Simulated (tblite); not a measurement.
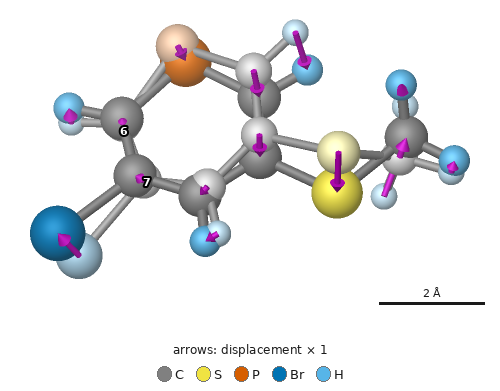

A relaxation of C$_{6}$H$_{6}$BrPS. The starting structure is drawn faded, the final one solid; purple arrows show the displacements, at their true length. The two geometries are superimposed by the best rigid fit.

The picture is a ball-and-stick view, seen at a tilt.

All numbers below come from tblite 0.8.0, GFN2-xTB geometry optimisation, gas phase. 

Q: Describe the change and its energy.

A: The atom that moves furthest after the best rigid fit is an H atom (1.23 Å). By element the largest moves are H 1.23 Å, S 0.97 Å, Br 0.76 Å, C 0.68 Å, P 0.35 Å. Near-neighbour distances that change, for instance: C–P 1.849 → 1.733 Å, C–S 1.824 → 1.768 Å, C–C 1.399 → 1.379 Å, C–H 1.103 → 1.086 Å. Bond angles that change, for instance: C–S–C 98.7° → 104.6°, S–C–C 118.0° → 123.2°, S–C–H 108.9° → 105.3°. Among other motions, torsion angles change about C–S by about 65°. Over 99 geometry steps the energy falls by 11.3 kcal/mol.

The GFN2-xTB geometry optimisation behind this (15 atoms in its input) needed 0.96 s of wall time on one thread of Arm Neoverse V1, with a peak memory of 0.18 GiB. The host was shared with other jobs.
